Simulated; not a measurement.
# What ZrPbO3 in Imma, a phase reached by a soft mode distorts into

Wanted: the energy along a soft mode of ZrPbO3 in Imma, a phase reached by a soft mode and the structure at the end.

Method: DFT PBEsol, scalar-relativistic, plane waves, PAW; PAW set soft_1.

The structure was built from a prototype and need not be the compound's stable phase.

**1. Set-up**

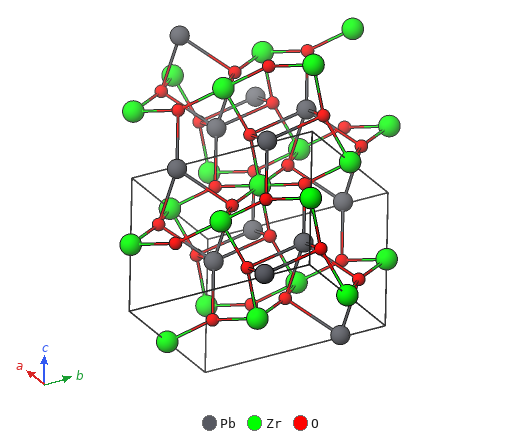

The cell as given, from a free direction (lead dark grey, zirconium green, oxygen red). 1×1×2 cells are drawn. This picture shows the conventional cell, with its axes. Some periodic images of atoms are drawn too.

**2. Zone-centre response**

This phase was reached earlier by freezing in an unstable mode of a structure of higher symmetry and relaxing. Its zone-centre modes can show that it is still unstable.

File input.yaml:

```yaml
crystal:
  lattice:
    - [-2.9128207747, 4.0785880004, 2.9351040505]
    - [2.9128207747, -4.0785880004, 2.9351040505]
    - [2.9128207747, 4.0785880004, -2.9351040505]
  atoms:
    - { symbol: Pb, position: [0.767794818, 0.017794818, 0.75] }
    - { symbol: Pb, position: [0.232205182, 0.982205182, 0.25] }
    - { symbol: Zr, position: [0.5, 0.5, 0.0] }
    - { symbol: Zr, position: [0.0, 0.5, 0.5] }
    - { symbol: O, position: [0.6725361005, 0.4225361005, 0.25] }
    - { symbol: O, position: [0.3274638995, 0.5774638995, 0.75] }
    - { symbol: O, position: [0.7959589949, 0.0, 0.2959589949] }
    - { symbol: O, position: [0.2040410051, 0.0, 0.7040410051] }
    - { symbol: O, position: [0.2040410051, 0.5, 0.2040410051] }
    - { symbol: O, position: [0.7959589949, 0.5, 0.7959589949] }
kpoints:
  mp_grid: { grid: [8, 8, 8] }
hamiltonian:
  xc: pbesol
  pseudopotentials: { kind: paw, paw: { folder: soft_1 }, xc_functional: pbe }
scf:
  occupations: { method: fixed }
output:
  eigenvalues: true
phonons:
  method: dfpt
  dielectric: true
  rigid_motions: translations
```

On the command line:

```console
$ dft run input.yaml --threads 8 --pin off --max-ram 16384MiB --backend cpu --events-out ev --progress --plain --runs-dir out
```

Numbers of over 12 decimals in the logs are rounded to 6 here.

Log:

```text
Engine: dft, aarch64-unknown-linux-gnu
Pseudopotentials: kind: paw
Pseudopotential: Pb, paw, valence charge 14, recommended cutoff 420 eV (normal), soft_1/Pb.paw
Pseudopotential: Zr, paw, valence charge 12, recommended cutoff 420 eV (normal), soft_1/Zr.paw
Pseudopotential: O, paw, valence charge 6, recommended cutoff 420 eV (normal), soft_1/O.paw
Functional definition: PBEsol
  exchange = pbesol_x
  correlation = pbesol_c
Crystal: 10 atoms, lattice volume = 139.478 Å³
Basis set: ecut = 420 eV, 2725 PW (Γ), exchange–correlation on 80×80×80 points (8 copies of the dense FFT grid, shifted against one another)
Bands: 54, of which v1, the nominal top of the filled ones, is band 44 counted from 1 (43 counted from 0)
Symmetry: 8 space group operations
k-points: 260 of 512 (irreducible under 1 space group operation, time reversal used)
Non-local potential: Pb, projectors of the file, l = 0: 2, l = 1: 2, l = 2: 2, l = 3: 1
Non-local potential: Zr, projectors of the file, l = 0: 3, l = 1: 2, l = 2: 2, l = 3: 1
Non-local potential: O, projectors of the file, l = 0: 2, l = 1: 2, l = 2: 1
PAW form: soft (Blöchl's): semilocal exchange-correlation on the pseudo side does not see the compensation charge
PAW frozen core: Pb, regenerated for the run's functional, and the local potential with it (the file was generated under x = pbe(κ = 0.804, μ = 0.219515), c = pbe(β = 0.066725))
PAW frozen core: Zr, regenerated for the run's functional, and the local potential with it (the file was generated under x = pbe(κ = 0.804, μ = 0.219515), c = pbe(β = 0.066725))
PAW frozen core: O, regenerated for the run's functional, and the local potential with it (the file was generated under x = pbe(κ = 0.804, μ = 0.219515), c = pbe(β = 0.066725))
PAW one-centre angular grid: Pb, 590 points (default); XC on 64 Gauss nodes
PAW one-centre angular grid: Zr, 590 points (default); XC on 64 Gauss nodes
PAW one-centre angular grid: O, 110 points (default); XC on 64 Gauss nodes
Initial density: superposition of atomic densities (chi_scale 0.1, normalization cell, long waves kept (reshape's long-wave potential 0.00 eV rms))
Initial wavefunctions: pseudopotential atomic-orbital guess
Functional: x = pbesol(κ = 0.804, μ = 0.123457), c = pbesol(β = 0.046)
SCF iter   1: F=—  HF=-35148.503506 eV  |F-HF|=—  |Δ(HF+E_count)|=         —  Δρ=5.14e-2  dr2=6.01e0  ethr=3.10e-3  ⟨swp⟩=5.0  Hψ=46067  notcnv=0  defer=1858
preconditioner: auto → Resta (q_TF=auto, 2.527 Å⁻¹)  ε∞=4.4  [insulator: Δε(μ)=1.945 eV  Ē_g=15.552 eV  n_scr=34 (ndim 8)  ℏωp=28.8 eV  f_vac=0.000  ε∞_Penn≈4.4]
SCF iter   2: F=—  HF=-35147.163886 eV  |F-HF|=—  |Δ(HF+E_count)|=    1.34e0  Δρ=2.98e-2  dr2=1.80e0  ethr=3.10e-3  ⟨swp⟩=2.8  Hψ=26692  notcnv=0  defer=1420
SCF iter   3: F=—  HF=-35146.642363 eV  |F-HF|=—  |Δ(HF+E_count)|=   5.22e-1  Δρ=1.07e-2  dr2=1.84e-1  ethr=2.04e-3  ⟨swp⟩=3.3  Hψ=25250  notcnv=0  defer=1958
SCF iter   4: F=—  HF=-35146.607578 eV  |F-HF|=—  |Δ(HF+E_count)|=   3.48e-2  Δρ=4.63e-3  dr2=1.84e-2  ethr=2.09e-4  ⟨swp⟩=2.4  Hψ=22983  notcnv=0  defer=2064
SCF iter   5: F=—  HF=-35146.606363 eV  |F-HF|=—  |Δ(HF+E_count)|=   1.21e-3  Δρ=1.01e-3  dr2=1.17e-3  ethr=2.09e-5  ⟨swp⟩=2.1  Hψ=23089  notcnv=0  defer=2078
SCF iter   6: F=—  HF=-35146.606679 eV  |F-HF|=—  |Δ(HF+E_count)|=   3.15e-4  Δρ=7.29e-4  dr2=6.23e-4  ethr=1.33e-6  ⟨swp⟩=2.0  Hψ=23026  notcnv=0  defer=2072
SCF iter   7: F=—  HF=-35146.606607 eV  |F-HF|=—  |Δ(HF+E_count)|=   7.20e-5  Δρ=9.33e-5  dr2=1.25e-5  ethr=7.08e-7  ⟨swp⟩=2.0  Hψ=17845  notcnv=0  defer=1960
SCF iter   8: F=—  HF=-35146.606610 eV  |F-HF|=—  |Δ(HF+E_count)|=   3.24e-6  Δρ=2.33e-5  dr2=7.35e-7  ethr=1.42e-8  ⟨swp⟩=2.0  Hψ=21886  notcnv=0  defer=1116
SCF iter   9: F=—  HF=-35146.606611 eV  |F-HF|=—  |Δ(HF+E_count)|=   8.74e-7  Δρ=3.58e-6  dr2=2.36e-8  ethr=8.36e-10  ⟨swp⟩=2.0  Hψ=23786  notcnv=0  defer=883
SCF iter  10: F=—  HF=-35146.606611 eV  |F-HF|=—  |Δ(HF+E_count)|=   3.22e-9  Δρ=8.94e-7  dr2=1.62e-9  ethr=2.68e-11  ⟨swp⟩=2.0  Hψ=22506  notcnv=0  defer=883
SCF iter  11: F=—  HF=-35146.606611 eV  |F-HF|=—  |Δ(HF+E_count)|=  1.75e-10  Δρ=2.54e-7  dr2=1.01e-10  ethr=1.84e-12  ⟨swp⟩=2.0  Hψ=21304  notcnv=0  defer=883
SCF iter  12: F=-35146.606611 eV  HF=-35146.606611 eV  |F-HF|=0.00e0  |Δ(HF+E_count)|=  1.46e-11  Δρ=6.52e-8  dr2=5.45e-12  ethr=1.00e-12  ⟨swp⟩=14.0  Hψ=91641  notcnv=0
SCF 1 converged in 12 iterations: F = -35146.606611 eV  dr2 = 5.45e-12
  greatest PAW one-centre occupation: 0.996 electrons in one spin orbital (limit 2), on the Zr atom at site 3 (counted from 0), in its partial waves of l = 0
NSCF: frozen V_eff on 4 k-points
DFPT response loops at Γ: preconditioner auto → Resta (q_TF=auto, 2.527 Å⁻¹)  ε∞=5.4 (no band partly filled); β = 1.00, the filter's whole step (`scf.mixing.beta` (0.50) is not read by the response loops at its default; to damp them type it under 1.00, their step now; it binds the ground state too); Broyden in place of MSR1
── the response to a field inside a basis, on 8×8×8 k-points: an SCF that follows is theirs, and a resumed run solves both again ──
Bands: 45, of which v1, the nominal top of the filled ones, is band 44 counted from 1 (43 counted from 0)
k-points: 94 of 512
Initial density: handed on by an earlier stage of this run
Initial wavefunctions: pseudopotential atomic-orbital guess (no wavefunctions were taken with the density)
Eigensolver: Dense (94 Hₖ)
SCF iter   1: F=—  HF=-35146.455659 eV  |F-HF|=—  |Δ(HF+E_count)|=         —  Δρ=4.89e-4  dr2=8.67e-5  ethr=1.00e-1
preconditioner: auto → Resta (q_TF=auto, 2.527 Å⁻¹)  ε∞=5.0  [insulator: Δε(μ)=2.229 eV  Ē_g=14.399 eV  n_scr=34 (ndim 8)  ℏωp=28.8 eV  f_vac=0.000  ε∞_Penn≈5.0]
SCF iter   2: F=—  HF=-35146.455741 eV  |F-HF|=—  |Δ(HF+E_count)|=   8.26e-5  Δρ=2.57e-4  dr2=3.05e-5  ethr=9.86e-8
SCF iter   3: F=—  HF=-35146.455780 eV  |F-HF|=—  |Δ(HF+E_count)|=   3.88e-5  Δρ=1.18e-4  dr2=1.04e-5  ethr=3.46e-8
SCF iter   4: F=—  HF=-35146.455779 eV  |F-HF|=—  |Δ(HF+E_count)|=   5.26e-7  Δρ=1.56e-5  dr2=1.54e-7  ethr=1.19e-8
SCF iter   5: F=-35146.455780 eV  HF=-35146.455780 eV  |F-HF|=9.39e-10  |Δ(HF+E_count)|=   1.37e-7  Δρ=1.71e-6  dr2=3.34e-9  ethr=1.75e-10
SCF 1 converged in 5 iterations: F = -35146.455780 eV  dr2 = 3.34e-9
DFPT response loops at Γ: preconditioner auto → Resta (q_TF=auto, 2.527 Å⁻¹)  ε∞=5.2 (no band partly filled); β = 1.00, the filter's whole step (`scf.mixing.beta` (0.50) is not read by the response loops at its default; to damp them type it under 1.00, their step now; it binds the ground state too); Broyden in place of MSR1
SCF converged after 12 iterations
Free energy (F): -35146.606611 eV
Harris-Foulkes:  -35146.606611 eV  (|F-HF|=0.00e0)
Internal energy: -35146.606611 eV  (E = F + TS)
E sigma→0 (E₀):  -35146.606611 eV
Fermi energy:    10.339589 eV
--- Per-component energies (eV) ---
  E_band       = -213.274789
  E_kinetic    = 2224.804165
  E_local      = -4758.602774  (includes V_loc(G=0)·N_el)
  E_nonlocal   = 1076.326575
  E_hartree    = 1705.185405
  E_xc         = -1146.180219
  E_vxc        = -1192.739157  (∫ρ·V_xc dr)
  E_paw        = -27235.731401  (= ΣΔE_a)
  E_vpaw       = -973.439053  (= ΣTr[D̂ρ^β])
  E_aug_tail   = 0.004548  (compensation charges beyond the density's cutoff)
  E_ewald      = -7013.080420
  E_core_change = 0.667510  (= ΣΔE_core)
  E_smearing   = -0.000000  (= −TS)
  E_closure    = 0.000000  (closes the sum)
  Σ components = -35146.606611   (vs F -35146.606611, Δ=0.00e0)
--- Band table (eV; the first three rows and the last of 260) ---
  k-point 0: bands = [... 40 lower, 9.4714, 9.4875, 9.5558, 9.6988, 13.3829, 13.6297, 13.6613, 15.9659, ... 6 higher]
  k-point 1: bands = [... 40 lower, 9.4419, 9.4570, 9.5697, 9.7750, 13.5462, 13.7787, 13.7821, 15.6718, ... 6 higher]
  k-point 2: bands = [... 40 lower, 9.2685, 9.4058, 9.6075, 9.8247, 13.9187, 14.0666, 14.0826, 14.7996, ... 6 higher]
  k-point 259: bands = [... 40 lower, 9.1445, 9.2383, 9.4506, 10.2102, 12.3919, 13.4408, 14.9404, 15.0286, ... 6 higher]
--- Phonons (Γ-DFPT): 12 representative perturbations + reference, on 260 of 512 k-points (Σ response iterations 47) ---
  k mesh reduced under 1 symmetry operation, with k and −k counted as one. Each operation leaves every solved perturbation unchanged. A smaller set is not considered because the run solves the response to a homogeneous field
  ASR residual: 3.156e-5 → 0.000e0 eV/Å²; symmetrization residual: 7.241e-6 eV/Å²
  ASR residual per site (eV/Å²): 2.53e-5 2.53e-5 1.86e-5 1.86e-5 3.16e-5 3.16e-5 1.70e-5 1.70e-5 1.70e-5 1.70e-5
  Γ frequencies (cm⁻¹): -58.39 0.00 0.00 0.00 44.72 66.64 67.99 73.37 84.74 99.95 135.59 159.32 167.61 170.64 175.85 214.74 248.35 265.67 273.27 287.13 297.55 302.13 306.28 337.72 459.44 466.32 493.70 532.20 533.76 766.89
  ε∞ (high-frequency dielectric tensor):
        6.522624     0.000000     0.000000
        0.000000     6.637059     0.000000
        0.000000     0.000000     6.664087
  softest optical mode at Γ: -58.39 cm⁻¹; the repairs (sum rule, projections) moved no ω² at Γ by more than (2.06 cm⁻¹)²
  Born effective charges Z* (e; rows j = field, columns β = displacement):
    site 0:
         3.71477   -0.00000    0.00000
        -0.00000    3.23700    0.00000
         0.00000    0.00000    3.88594
    site 1:
         3.71477   -0.00000    0.00000
        -0.00000    3.23700    0.00000
         0.00000    0.00000    3.88594
    site 2:
         5.69609   -0.00000    0.00000
        -0.00000    6.34324    0.42664
         0.00000    0.27188    5.95540
    site 3:
         5.69609   -0.00000    0.00000
        -0.00000    6.34324   -0.42664
         0.00000   -0.27188    5.95540
    site 4:
        -2.16565   -0.00000    0.00000
        -0.00000   -4.73617    0.00000
         0.00000    0.00000   -2.71913
    site 5:
        -2.16565   -0.00000    0.00000
        -0.00000   -4.73617    0.00000
         0.00000    0.00000   -2.71913
    site 6:
        -3.62261    0.00000   -0.94367
         0.00000   -2.42203    0.00000
        -1.04068   -0.00000   -3.56111
    site 7:
        -3.62261   -0.00000   -0.94367
         0.00000   -2.42203    0.00000
        -1.04068   -0.00000   -3.56111
    site 8:
        -3.62261    0.00000    0.94367
        -0.00000   -2.42203    0.00000
         1.04068   -0.00000   -3.56111
    site 9:
        -3.62261   -0.00000    0.94367
        -0.00000   -2.42203    0.00000
         1.04068    0.00000   -3.56111
  Z* charge neutrality: 2.144e-2 e pre-enforcement
  solved inside a basis spanned on kpoints, on 8×8×8 k-points, its susceptibility summed on 12×14×12: ε∞ is read to err by 2.6e-2, Z* by 2.6e-2 e (field_mesh: kpoints solves on kpoints); Z* is corrected for what the basis lacks
  optical modes at Γ without the LO–TO term, one row a degenerate level:
      ω (cm⁻¹)  modes    IR ((D/Å)²/amu)
        -58.39      1            35.7144
         44.72      1             0.0000
         66.64      1            31.5028
         67.99      1             0.0000
         73.37      1             0.0000
         84.74      1            21.4299
         99.95      1             0.0000
[...]
optical modes at Γ + LO–TO along q̂ = [1.0000, 0.0000, 0.0000]:
      ω (cm⁻¹)  modes    IR ((D/Å)²/amu)
[...]
optical modes at Γ + LO–TO along q̂ = [0.0000, 1.0000, 0.0000]:
      ω (cm⁻¹)  modes    IR ((D/Å)²/amu)
[...]
optical modes at Γ + LO–TO along q̂ = [0.0000, 0.0000, 1.0000]:
      ω (cm⁻¹)  modes    IR ((D/Å)²/amu)
[...]
287.13      1             5.7689
        287.23      1             1.0873
        302.13      1             0.0000
        306.28      1             0.0000
        337.72      1             0.0000
        380.89      1            17.6667
        459.44      1            36.0880
        466.32      1            37.7953
        532.20      1             0.0000
        533.76      1             0.0000
        638.90      1           102.7077
        766.89      1             0.0000
```

The job ended after 9.4 min (8 threads of Arm Neoverse V2, shared host; peak memory 7.5 GiB).

The column dr2 measures how far the density is from self-consistency, as an energy; F and HF (Harris–Foulkes) agree once it is small.

Numbers from this step:

```
gap on the k-mesh                                       : 2.052 eV
volume per atom                                         : 13.95 Å³
sum-rule residual before enforcement                    : 3.16e-5 eV/Å²
miss of the charge sum rule                             : 0.02144 e
estimated error of the dielectric tensor                : 0.02587
estimated error of the Born charges                     : 0.02648 e
point group                                             : mmm
highest optical mode at the zone centre (no LO-TO term) : 766.9 cm⁻¹
lowest optical zone-centre mode                         : -58.39 cm⁻¹
mean high-frequency dielectric constant                 : 6.608
largest Born charge (third of the trace)                : 5.998 e
top of the zone-centre spectrum with the field          : 766.9 cm⁻¹
```

Without the LO-TO term. Patterns of degenerate modes are one choice out of their space. Modes at Γ, with each element's share of the kinetic energy (negative means imaginary):

```csv
mode,frequency (cm⁻¹),symmetry,Pb %,Zr %,O %
1,-58.4,B3u,31,9,59
2,0.0,acoustic,60,26,14
3,0.0,acoustic,60,26,14
4,0.0,acoustic,60,26,14
5,44.7,B2g,93,0,7
6,66.6,B1u,35,16,48
7,68.0,B3g,99,0,1
8,73.4,Ag,99,0,1
9,84.7,B2u,37,21,42
10,100.0,B1g,0,0,100
11,135.6,B2g,5,0,95
12,159.3,B3u,0,1,99
13,167.6,B2u,2,54,44
14,170.6,B3u,9,60,31
15,175.8,B1u,5,60,35
16,214.7,Au,0,1,99
17,248.3,Ag,0,0,100
18,265.7,B1u,0,25,75
19,273.3,Au,0,99,1
20,287.1,B2u,1,97,2
21,297.6,B1u,0,70,30
22,302.1,B3g,1,0,99
23,306.3,B2g,2,0,98
24,337.7,Ag,1,0,99
25,459.4,B2u,0,2,98
26,466.3,B3u,0,3,97
27,493.7,B1u,0,2,98
28,532.2,B3g,0,0,100
29,533.8,B1g,0,0,100
30,766.9,B3g,0,0,100
```

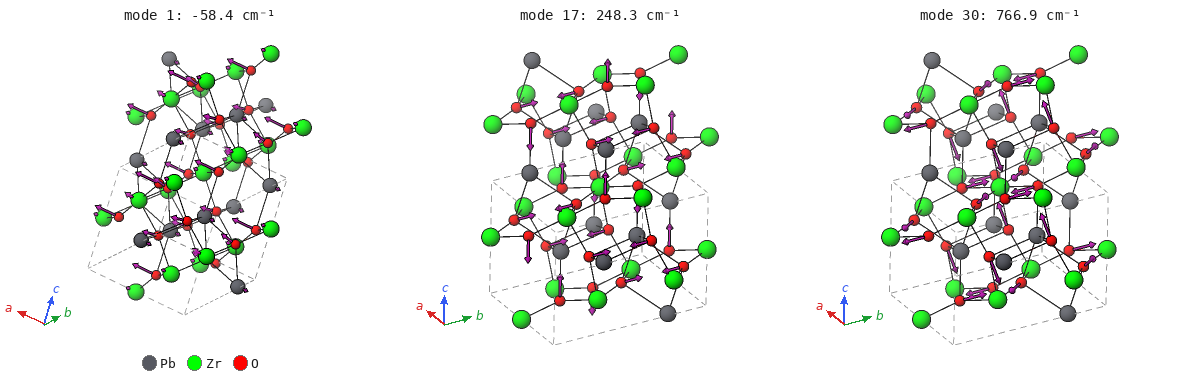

Displacement patterns of modes 1, 17 and 30 at Γ; arrows are exaggerated. 1×1×2 conventional cells are drawn. Some periodic images of atoms are drawn too.

Before it was imposed, the acoustic sum rule was missed by 3.2e-5 eV/Å² and the charge sum rule by 0.021 e. Small misses are needed for a sound result but don't prove that mesh and cutoff are converged. The lowest optical mode is imaginary, 58.4i cm⁻¹, so the energy falls along it.

**3. The mode frozen in, largest atomic shift 0 Å**

The mode followed lies at Γ with frequency 58.4i cm⁻¹, the softest among the wavevectors solved. At small amplitude the distorted cell has space group no. 46 by a symmetry search on the positions. The undistorted cell that holds it gives the zero of energy on the same k mesh.

Edit input.yaml of step 2 so:

```diff
@@ -22,8 +22,6 @@
 scf:
-  occupations: { method: fixed }
+  occupations: { method: gaussian, width: 0.02 }
 output:
+  forces: true
+  stress: true
   eigenvalues: true
-phonons:
-  method: dfpt
-  dielectric: true
-  rigid_motions: translations
```

Log:

```text
[...]
Crystal: 10 atoms, lattice volume = 139.478 Å³
Basis set: ecut = 420 eV, 2725 PW (Γ), exchange–correlation on 80×80×80 points (8 copies of the dense FFT grid, shifted against one another)
Bands: 54, of which v1, the nominal top of the filled ones, is band 44 counted from 1 (43 counted from 0)
Symmetry: 8 space group operations
[...]
k-points: 95 of 512
[...]
k-point 0: bands = [... 40 lower, 9.4713, 9.4875, 9.5558, 9.6988, 13.3829, 13.6298, 13.6613, 15.9659, ... 4 higher]
  k-point 1: bands = [... 40 lower, 9.4418, 9.4569, 9.5696, 9.7750, 13.5463, 13.7787, 13.7822, 15.6718, ... 4 higher]
  k-point 2: bands = [... 40 lower, 9.2685, 9.4057, 9.6075, 9.8246, 13.9187, 14.0666, 14.0826, 14.7996, ... 4 higher]
  k-point 94: bands = [... 40 lower, 9.1445, 9.2383, 9.4506, 10.2102, 12.3920, 13.4408, 14.9404, 15.0286, ... 4 higher]
[key lines of the parts left out:]
SCF converged after 8 iterations
Free energy (F): -35146.606611 eV
Fermi energy:    11.365821 eV
P = ⅓ Tr σ = -0.0030 GPa (-0.030 kbar)
```

Wall time 4.7 s (8 threads); peak memory 0.94 GiB.

Numbers from this step:

```
pressure                         : -0.003032 GPa
energy from the undistorted cell : 0 meV/atom
```

At this level the gap is 2.05 eV on the k-mesh of the self-consistent run, which can miss the band edges.

**4. The mode frozen in, largest atomic shift 0.22 Å**

The atoms are moved along the unstable eigenvector, the largest shift by 0.22 Å, with the cell fixed.

input.yaml, the sections that differ from step 3:

```yaml
crystal:
  lattice:
    - [-2.9128207747, 4.0785880004, 2.9351040505]
    - [2.9128207747, -4.0785880004, 2.9351040505]
    - [2.9128207747, 4.0785880004, -2.9351040505]
  atoms:
    - { symbol: Pb, position: [0.767794818, 0.0278484604, 0.7600536424] }
    - { symbol: Pb, position: [0.232205182, 0.9922588244, 0.2600536424] }
    - { symbol: Zr, position: [0.5, 0.4917378202, -0.0082621798] }
    - { symbol: Zr, position: [0.0, 0.4917378202, 0.4917378202] }
    - { symbol: O, position: [0.6725361005, 0.3847720194, 0.2122359189] }
    - { symbol: O, position: [0.3274638995, 0.5396998184, 0.7122359189] }
    - { symbol: O, position: [0.8003995951, -0.0182243979, 0.2732939968] }
    - { symbol: O, position: [0.2084816053, -0.0182243979, 0.681376007] }
    - { symbol: O, position: [0.1996004049, 0.4728944017, 0.181376007] }
    - { symbol: O, position: [0.7915183947, 0.4728944017, 0.7732939968] }
# kpoints, hamiltonian, scf, output: as in step 3
```

Log:

```text
[...]
Crystal: 10 atoms, lattice volume = 139.478 Å³
Basis set: ecut = 420 eV, 2725 PW (Γ), exchange–correlation on 80×80×80 points (8 copies of the dense FFT grid, shifted against one another)
Bands: 54, of which v1, the nominal top of the filled ones, is band 44 counted from 1 (43 counted from 0)
Symmetry: 4 space group operations
[...]
k-points: 95 of 512 (time reversal used)
[...]
k-point 0: bands = [... 40 lower, 9.4446, 9.4814, 9.5715, 9.7049, 13.4762, 13.6236, 13.8320, 15.9096, ... 5 higher]
  k-point 1: bands = [... 40 lower, 9.4110, 9.4290, 9.5730, 9.7608, 13.6190, 13.7674, 13.9140, 15.6925, ... 5 higher]
  k-point 2: bands = [... 40 lower, 9.2597, 9.3503, 9.6059, 9.8248, 13.9484, 14.0697, 14.1231, 14.8221, ... 5 higher]
  k-point 94: bands = [... 40 lower, 9.1362, 9.2706, 9.4458, 10.2335, 12.5305, 13.5601, 14.9308, 14.9882, ... 5 higher]
[key lines of the parts left out:]
SCF converged after 9 iterations
Free energy (F): -35146.625441 eV
Fermi energy:    11.441039 eV
P = ⅓ Tr σ = 0.3834 GPa (3.834 kbar)
```

Wall time 8.5 s (8 threads); peak memory 0.89 GiB; 65 s of CPU time.

This step gave:

```
pressure                         : 0.3834 GPa
gap on the k-mesh                : 2.179 eV
energy from the undistorted cell : -1.883 meV/atom
```

The energy, extrapolated to zero smearing, is -1.88 meV/atom against the undistorted cell.

The run ends at a pressure of 0.38 GPa, with forces up to 0.12 eV/Å.

(Continued in part 2 of 3.)

[Logs are printed without paths, hosts, clocks, repeated set-up lines and the standing remarks that a program may print on its own settings, such as how far it seeks lower states.]

[Hosts, paths, dates, database ids (printed as entryN), source tags and the programs' standing remarks are cut or masked in the printed files.]
